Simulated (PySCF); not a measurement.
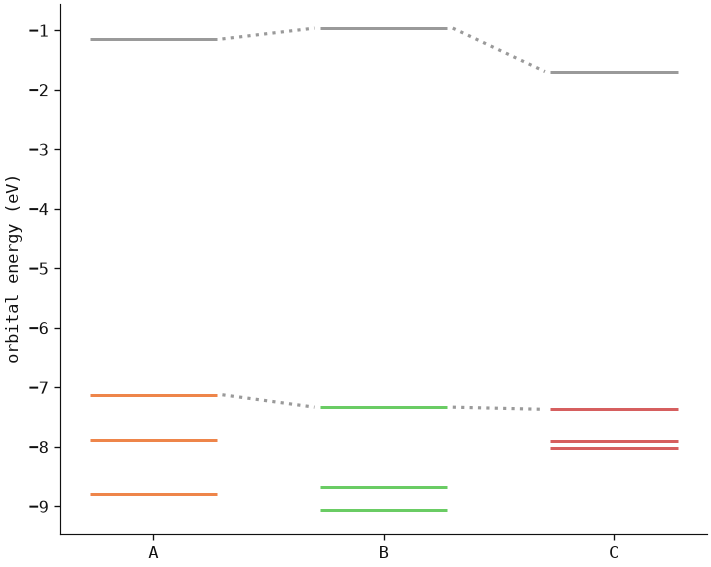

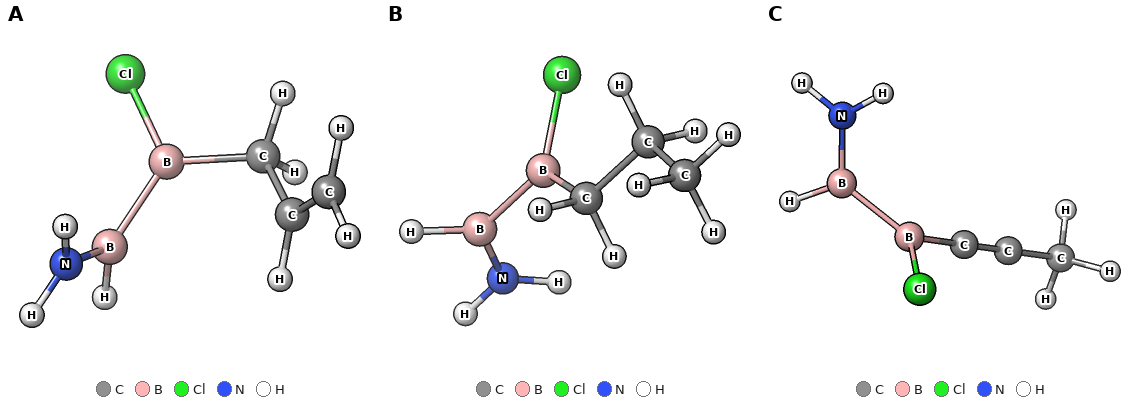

Related molecules: A is C₃H₈B₂ClN, SMILES C=CCB(Cl)BN; B is C₃H₁₀B₂ClN, SMILES CCCB(Cl)BN; C is C₃H₆B₂ClN, SMILES CC#CB(Cl)BN. Frontier orbital energies, PBE0/def2-SVPD, PySCF 2.14.0, at a GFN2-xTB geometry (no frequency check); drawn are at most three filled levels and, in grey, the LUMO with any level within 0.03 eV of it; dotted lines join the HOMOs and the LUMOs.

Question: What does the change do to the frontier levels?

Answer: From A to B the HOMO falls by 0.21 eV and the LUMO rises by 0.18 eV, so the separation goes from 5.98 to 6.37 eV. From A to C the HOMO falls by 0.25 eV and the LUMO falls by 0.55 eV, so the separation goes from 5.98 to 5.68 eV.

Limits of at least one run: one conformer of a flexible molecule; the tight-binding geometry is rougher than a DFT one and adds to the error.

Cost: 3 timed runs behind this (TDDFT PBE0/def2-SVPD; inputs of 13 to 17 atoms) took 38 to 48 s of wall time each, on one thread of Arm Neoverse V1. The hosts were shared with other jobs, which can slow a run.
